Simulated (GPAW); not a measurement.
# Geometry relaxation of AlHOF (part 1 of 5)

The run: geometry relaxation of AlHOF, multiplicity 2, SMILES [OH][Al][F]. Method and program: LDA (PW92)/dzp, UKS, scalar-relativistic datasets (GPAW 26.7.0).

The atoms were displaced at random from an optimised geometry.

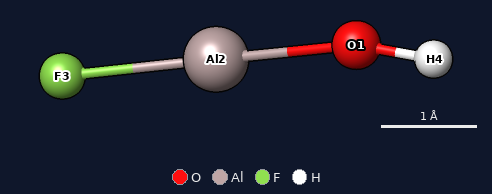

The input geometry (ball-and-stick view, seen at a tilt; atoms are numbered from 1 in the order of the input). Sticks mark near contacts. Bond lengths as drawn: Al–F 1.75 Å, Al–O 1.68 Å and H–O 0.90 Å.

**Input (molecule.py)**
```python
from ase import Atoms
from ase.io import write
from ase.optimize import LBFGSLineSearch
from gpaw import GPAW
from gpaw.utilities.adjust_cell import adjust_cell

# Atomic positions
system = Atoms(['O', 'Al', 'F', 'H'],
    positions=[[ -0.569442,   0.775724,  -0.496255],
               [  0.210626,  -0.410756,   0.396703],
               [  1.178284,  -1.527233,   1.331022],
               [ -0.930826,   1.266880,  -1.156522]])
adjust_cell(system, 2.5, h=0.16)
system.set_initial_magnetic_moments([1.0, 0.0, 0.0, 0.0])

# GPAW settings
dft = GPAW(mode='lcao',
           basis='dzp',
           h=0.16,
           xc='LDA',
           occupations={'name': 'fermi-dirac', 'width': 0.0, 'fixmagmom': True},
           maxiter=60,
           symmetry='off',
           txt='-')
system.calc = dft

opt = LBFGSLineSearch(system, trajectory='molecule.traj')
converged = opt.run(fmax=0.05, steps=100)
print('Converged:', converged)
print(f'Final energy = {system.get_potential_energy():.5f} eV')
print(f'r(Al1-O0)               {system.get_distance(1, 0):.4f} Ang')
print(f'r(H3-O0)                {system.get_distance(3, 0):.4f} Ang')
write('relaxed.xyz', system)
```

Machine: 1 thread of Arm Neoverse V1, 24 GiB of memory available, shared host.

Run as:
```bash
python3 -u molecule.py | tee molecule.out
```

**Log**
```
__  _  _
 | _ |_)|_||  |
 |__||  | ||/\| - 26.7.0

units:  Angstrom and eV
cores:  1
OpenMP: False

Versions:
  Python: 3.12.14
  ASE:    3.29.0
  Numpy:  2.5.5
  Scipy:  1.18.1
  Libxc:  7.0.0

        _gpaw.cpython-312-aarch64-linux-gnu.so

Input parameters:
  mode=LCAO(),
  basis={'default': 'dzp'},
  h=0.16,
  maxiter=60,
  occupations=Occupations(name='fermi-dirac', width=0.0, fixmagmom=True),
  symmetry=Symmetry(point_group=False, time_reversal=False),
  xc=XC(name='LDA')
      .------------------.
     /|                  |
    / |                  |
   /  |                  |
  /   |                  |
 *    |                  |
 |    |        F         |
 |    |     OAl          |
 |    |    H             |
 |    .------------------.
 |   /                  /
 |  /                  /
 | /                  /
 |/                  /
 *------------------*

Atoms  # Å, Bohr magnetons
|   | symbol |        x |        y |        z |    initial magnetic moments |
|---|--------|----------|----------|----------|-----------------------------|
| 0 |      O | 3.146829 | 5.065901 | 3.256495 | ( 0.0000,  0.0000,  1.0000) |
| 1 |     Al | 3.926897 | 3.879421 | 4.149453 | ( 0.0000,  0.0000,  0.0000) |
| 2 |      F | 4.894555 | 2.762944 | 5.083772 | ( 0.0000,  0.0000,  0.0000) |
| 3 |      H | 2.785445 | 5.557056 | 2.596228 | ( 0.0000,  0.0000,  0.0000) |

Unit cell  # Å
| periodic |        x |        y |        z |  lengths |    angles |
|----------|----------|----------|----------|----------|-----------|
|       no | 7.680000 | 0.000000 | 0.000000 | 7.680000 | 90.000000 |
|       no | 0.000000 | 8.320000 | 0.000000 | 8.320000 | 90.000000 |
|       no | 0.000000 | 0.000000 | 7.680000 | 7.680000 | 90.000000 |

Number of symmetries: 1
Symmetry operations  # r_c * U_cc + t_c -> r_c
|   | kind |            matrix            |
|---|------|------------------------------|
| 0 |  E   |  1, 0, 0,  0, 1, 0,  0, 0, 1 |

BZ-sampling:
  Number of BZ points: 1
  Number of IBZ points: 1

  Monkhorst-Pack size: [1, 1, 1]
  Monkhorst-Pack shift: [0, 0, 0]

K-points  # in reciprocal-cell coordinates
|   |                                coordinates |     weight |
|---|--------------------------------------------|------------|
| 0 | (  0.00000000,   0.00000000,   0.00000000) | 1.00000000 |

basis functions: 44
Spin-components: 2 (collinear spins)
Bands:           13
Projectors:      18
Spin-degeneracy: 1
Datatype:        <class 'float'>

  Storage: CPU
  Wave functions: 9_152 bytes (9_152 per core)

Parallelization:
  kpt:    1
  domain: 1
  band:   1

Density:
  Valence electrons: 17.0
  Components: 2
  Grid points: [48 52 48]
  Charge: 0.0  # |e|

Potential:
  Grid points: [48 52 48]

species:
  O:
    name:    Oxygen
    Z:       8.0
    valence: 6
    core:    2
    charge:  0.0  # [|e|]
    file:    O.LDA.gz
    compensation charges:
      type: gauss
      rc: 0.21  # [Å]
      lmax: 2
    cutoffs:
      filter: 1.17  # [Å]
      core: 0.83  # [Å]
    projectors
    | kind |    occ | energy [eV] | rcut [Å] |
    |------|--------|-------------|----------|
    |   2s |  2.000 |     -23.752 |    0.688 |
    |   2p |  4.000 |      -9.195 |    0.598 |
    |    s |        |       3.459 |    0.688 |
    |    p |        |      18.016 |    0.598 |
    |    d |        |       0.000 |    0.619 |

    LCAO basis set for O:
      Name: dzp
      File: O.dzp.basis.gz
      Number of radial functions: 5
      Number of spherical harmonics: 13
        l=0, rc=4.3438 Bohr: 2s-sz confined orbital
        l=1, rc=5.3906 Bohr: 2p-sz confined orbital
        l=0, rc=2.2969 Bohr: 2s-dz split-valence wave
        l=1, rc=2.8906 Bohr: 2p-dz split-valence wave
        l=2, rc=5.3906 Bohr: d-type Gaussian polarization
      Number of RI-basis functions 0

  Al:
    name:    Aluminium
    Z:       13.0
    valence: 3
    core:    10
    charge:  0.0  # [|e|]
    file:    Al.LDA.gz
    compensation charges:
      type: gauss
      rc: 0.34  # [Å]
      lmax: 2
    cutoffs:
      filter: 1.91  # [Å]
      core: 2.36  # [Å]
    projectors
    | kind |    occ | energy [eV] | rcut [Å] |
    |------|--------|-------------|----------|
    |   3s |  2.000 |      -7.830 |    1.085 |
    |   3p |  1.000 |      -2.783 |    1.085 |
    |    s |        |      19.382 |    1.085 |
    |    p |        |      24.428 |    1.085 |
    |    d |        |       0.000 |    1.085 |

    LCAO basis set for Al:
      Name: dzp
      File: Al.dzp.basis.gz
      Number of radial functions: 5
      Number of spherical harmonics: 13
        l=0, rc=7.8750 Bohr: 3s-sz confined orbital
        l=1, rc=10.4219 Bohr: 3p-sz confined orbital
        l=0, rc=4.6094 Bohr: 3s-dz split-valence wave
        l=1, rc=6.2812 Bohr: 3p-dz split-valence wave
        l=2, rc=10.4219 Bohr: d-type Gaussian polarization
      Number of RI-basis functions 0

  F:
    name:    Fluorine
    Z:       9.0
    valence: 7
    core:    2
    charge:  0.0  # [|e|]
    file:    F.LDA.gz
    compensation charges:
      type: gauss
      rc: 0.20  # [Å]
      lmax: 2
    cutoffs:
      filter: 1.14  # [Å]
      core: 0.74  # [Å]
    projectors
    | kind |    occ | energy [eV] | rcut [Å] |
    |------|--------|-------------|----------|
    |   2s |  2.000 |     -29.647 |    0.635 |
    |   2p |  5.000 |     -11.293 |    0.635 |
    |    s |        |      -2.435 |    0.635 |
    |    p |        |      15.918 |    0.635 |
    |    d |        |       0.000 |    0.635 |

    LCAO basis set for F:
      Name: dzp
      File: F.dzp.basis.gz
      Number of radial functions: 5
      Number of spherical harmonics: 13
        l=0, rc=3.8594 Bohr: 2s-sz confined orbital
        l=1, rc=4.8750 Bohr: 2p-sz confined orbital
        l=0, rc=2.0156 Bohr: 2s-dz split-valence wave
        l=1, rc=2.6094 Bohr: 2p-dz split-valence wave
        l=2, rc=4.8750 Bohr: d-type Gaussian polarization
      Number of RI-basis functions 0

  H:
    name:    Hydrogen
    Z:       1.0
    valence: 1
    core:    0
    charge:  0.0  # [|e|]
    file:    H.LDA.gz
    compensation charges:
      type: gauss
      rc: 0.15  # [Å]
      lmax: 2
    cutoffs:
      filter: 0.85  # [Å]
      core: 0.53  # [Å]
    projectors
    | kind |    occ | energy [eV] | rcut [Å] |
    |------|--------|-------------|----------|
    |   1s |  1.000 |      -6.353 |    0.476 |
    |    s |        |      20.858 |    0.476 |
    |    p |        |       0.000 |    0.476 |

    LCAO basis set for H:
      Name: dzp
      File: H.dzp.basis.gz
      Number of radial functions: 3
      Number of spherical harmonics: 5
        l=0, rc=6.4219 Bohr: 1s-sz confined orbital
        l=0, rc=3.6094 Bohr: 1s-dz split-valence wave
        l=1, rc=6.4219 Bohr: p-type Gaussian polarization
      Number of RI-basis functions 0

Reference energy: -11317.417126  # eV

eigensolver:
  <gpaw.new.lcao.eigensolver.LCAOEigensolver object at 0xec5fe24e8c80>
density mixing:
  MSR1-Mixer
  Pratt-step length: 0.05
  Maximum mixing coefficient: 0.75
  Old densities: 10
  SVD Regularization: 0.005
  Good broyden scale: 1.0
  Trust region scale: 1.0
  Backstep threshold: 4.0
  History deletion threshold: 6.0
  Fourier metric: weight=20.0, sigma=0.015

occupation numbers:
  Fixed magnetic moment: 1.000
  # Zero width

FastPoissonSolver using
    Stencil: 6*3+1=19 point O(h^6) finite-difference Laplacian
    FFT axes: []
    FST axes: [np.int64(0), np.int64(2), np.int64(1)]

xc functional:
  name: None
interpolation: tri-quintic # 5. degree polynomial

      .------------------.
     /|                  |
    / |                  |
   /  |                  |
  /   |                  |
 *    |                  |
 |    |        F         |
 |    |     OAl          |
 |    |    H             |
 |    .------------------.
 |   /                  /
 |  /                  /
 | /                  /
 |/                  /
 *------------------*

Atoms  # Å, Bohr magnetons
|   | symbol |        x |        y |        z |    initial magnetic moments |
|---|--------|----------|----------|----------|-----------------------------|
| 0 |      O | 3.146829 | 5.065901 | 3.256495 | ( 0.0000,  0.0000,  1.0000) |
| 1 |     Al | 3.926897 | 3.879421 | 4.149453 | ( 0.0000,  0.0000,  0.0000) |
| 2 |      F | 4.894555 | 2.762944 | 5.083772 | ( 0.0000,  0.0000,  0.0000) |
| 3 |      H | 2.785445 | 5.557056 | 2.596228 | ( 0.0000,  0.0000,  0.0000) |

Unit cell  # Å
| periodic |        x |        y |        z |  lengths |    angles |
|----------|----------|----------|----------|----------|-----------|
|       no | 7.680000 | 0.000000 | 0.000000 | 7.680000 | 90.000000 |
|       no | 0.000000 | 8.320000 | 0.000000 | 8.320000 | 90.000000 |
|       no | 0.000000 | 0.000000 | 7.680000 | 7.680000 | 90.000000 |

Number of symmetries: 1
Symmetry operations  # r_c * U_cc + t_c -> r_c
|   | kind |            matrix            |
|---|------|------------------------------|
| 0 |  E   |  1, 0, 0,  0, 1, 0,  0, 0, 1 |

BZ-sampling:
  Number of BZ points: 1
  Number of IBZ points: 1

  Monkhorst-Pack size: [1, 1, 1]
  Monkhorst-Pack shift: [0, 0, 0]

K-points  # in reciprocal-cell coordinates
|   |                                coordinates |     weight |
|---|--------------------------------------------|------------|
| 0 | (  0.00000000,   0.00000000,   0.00000000) | 1.00000000 |

basis functions: 44
Spin-components: 2 (collinear spins)
Bands:           13
Projectors:      18
Spin-degeneracy: 1
Datatype:        <class 'float'>

  Storage: CPU
  Wave functions: 9_152 bytes (9_152 per core)

Parallelization:
  kpt:    1
  domain: 1
  band:   1

Density:
  Valence electrons: 17.0
  Components: 2
  Grid points: [48 52 48]
  Charge: 0.0  # |e|

Potential:
  Grid points: [48 52 48]

species:
  O:
    name:    Oxygen
    Z:       8.0
    valence: 6
    core:    2
    charge:  0.0  # [|e|]
    file:    O.LDA.gz
    compensation charges:
      type: gauss
      rc: 0.21  # [Å]
      lmax: 2
    cutoffs:
      filter: 1.17  # [Å]
      core: 0.83  # [Å]
    projectors
    | kind |    occ | energy [eV] | rcut [Å] |
    |------|--------|-------------|----------|
    |   2s |  2.000 |     -23.752 |    0.688 |
    |   2p |  4.000 |      -9.195 |    0.598 |
    |    s |        |       3.459 |    0.688 |
    |    p |        |      18.016 |    0.598 |
    |    d |        |       0.000 |    0.619 |

    LCAO basis set for O:
      Name: dzp
      File: O.dzp.basis.gz
      Number of radial functions: 5
      Number of spherical harmonics: 13
        l=0, rc=4.3438 Bohr: 2s-sz confined orbital
        l=1, rc=5.3906 Bohr: 2p-sz confined orbital
        l=0, rc=2.2969 Bohr: 2s-dz split-valence wave
        l=1, rc=2.8906 Bohr: 2p-dz split-valence wave
        l=2, rc=5.3906 Bohr: d-type Gaussian polarization
      Number of RI-basis functions 0

  Al:
    name:    Aluminium
    Z:       13.0
    valence: 3
    core:    10
    charge:  0.0  # [|e|]
    file:    Al.LDA.gz
    compensation charges:
      type: gauss
      rc: 0.34  # [Å]
      lmax: 2
    cutoffs:
      filter: 1.91  # [Å]
      core: 2.36  # [Å]
    projectors
    | kind |    occ | energy [eV] | rcut [Å] |
    |------|--------|-------------|----------|
    |   3s |  2.000 |      -7.830 |    1.085 |
    |   3p |  1.000 |      -2.783 |    1.085 |
    |    s |        |      19.382 |    1.085 |
    |    p |        |      24.428 |    1.085 |
    |    d |        |       0.000 |    1.085 |

    LCAO basis set for Al:
      Name: dzp
      File: Al.dzp.basis.gz
      Number of radial functions: 5
      Number of spherical harmonics: 13
        l=0, rc=7.8750 Bohr: 3s-sz confined orbital
        l=1, rc=10.4219 Bohr: 3p-sz confined orbital
        l=0, rc=4.6094 Bohr: 3s-dz split-valence wave
        l=1, rc=6.2812 Bohr: 3p-dz split-valence wave
        l=2, rc=10.4219 Bohr: d-type Gaussian polarization
      Number of RI-basis functions 0

  F:
    name:    Fluorine
    Z:       9.0
    valence: 7
    core:    2
    charge:  0.0  # [|e|]
    file:    F.LDA.gz
    compensation charges:
      type: gauss
      rc: 0.20  # [Å]
      lmax: 2
    cutoffs:
      filter: 1.14  # [Å]
      core: 0.74  # [Å]
    projectors
    | kind |    occ | energy [eV] | rcut [Å] |
    |------|--------|-------------|----------|
    |   2s |  2.000 |     -29.647 |    0.635 |
    |   2p |  5.000 |     -11.293 |    0.635 |
    |    s |        |      -2.435 |    0.635 |
    |    p |        |      15.918 |    0.635 |
    |    d |        |       0.000 |    0.635 |

    LCAO basis set for F:
      Name: dzp
      File: F.dzp.basis.gz
      Number of radial functions: 5
      Number of spherical harmonics: 13
        l=0, rc=3.8594 Bohr: 2s-sz confined orbital
        l=1, rc=4.8750 Bohr: 2p-sz confined orbital
        l=0, rc=2.0156 Bohr: 2s-dz split-valence wave
        l=1, rc=2.6094 Bohr: 2p-dz split-valence wave
        l=2, rc=4.8750 Bohr: d-type Gaussian polarization
      Number of RI-basis functions 0

  H:
    name:    Hydrogen
    Z:       1.0
    valence: 1
    core:    0
    charge:  0.0  # [|e|]
    file:    H.LDA.gz
    compensation charges:
      type: gauss
      rc: 0.15  # [Å]
      lmax: 2
    cutoffs:
      filter: 0.85  # [Å]
      core: 0.53  # [Å]
    projectors
    | kind |    occ | energy [eV] | rcut [Å] |
    |------|--------|-------------|----------|
    |   1s |  1.000 |      -6.353 |    0.476 |
    |    s |        |      20.858 |    0.476 |
    |    p |        |       0.000 |    0.476 |

    LCAO basis set for H:
      Name: dzp
      File: H.dzp.basis.gz
      Number of radial functions: 3
      Number of spherical harmonics: 5
        l=0, rc=6.4219 Bohr: 1s-sz confined orbital
        l=0, rc=3.6094 Bohr: 1s-dz split-valence wave
        l=1, rc=6.4219 Bohr: p-type Gaussian polarization
      Number of RI-basis functions 0

Reference energy: -11317.417126  # eV

eigensolver:
  <gpaw.new.lcao.eigensolver.LCAOEigensolver object at 0xec5fe002f3e0>
density mixing:
  MSR1-Mixer
  Pratt-step length: 0.05
  Maximum mixing coefficient: 0.75
  Old densities: 10
  SVD Regularization: 0.005
  Good broyden scale: 1.0
  Trust region scale: 1.0
  Backstep threshold: 4.0
  History deletion threshold: 6.0
  Fourier metric: weight=20.0, sigma=0.015

occupation numbers:
  Fixed magnetic moment: 1.000
  # Zero width

FastPoissonSolver using
    Stencil: 6*3+1=19 point O(h^6) finite-difference Laplacian
    FFT axes: []
    FST axes: [np.int64(0), np.int64(2), np.int64(1)]

xc functional:
  name: None
interpolation: tri-quintic # 5. degree polynomial

Initialization done in: 2.560 s

convergence criteria:
- Maximum [total energy] change in last 3 cyles: 0.0005 eV / valence electron
- Maximum integral of absolute [dens]ity change: 0.0001 electrons / valence electron
- Maximum integral of absolute [eigenst]ate change: 4e-08 eV^2 / valence electron
maximum number of iterations: 60
```

Cost: the GPAW run behind this (4 atoms in its input) needed 2.8 min of wall time on one thread of Arm Neoverse V1. The machine was shared, so the time is rough.
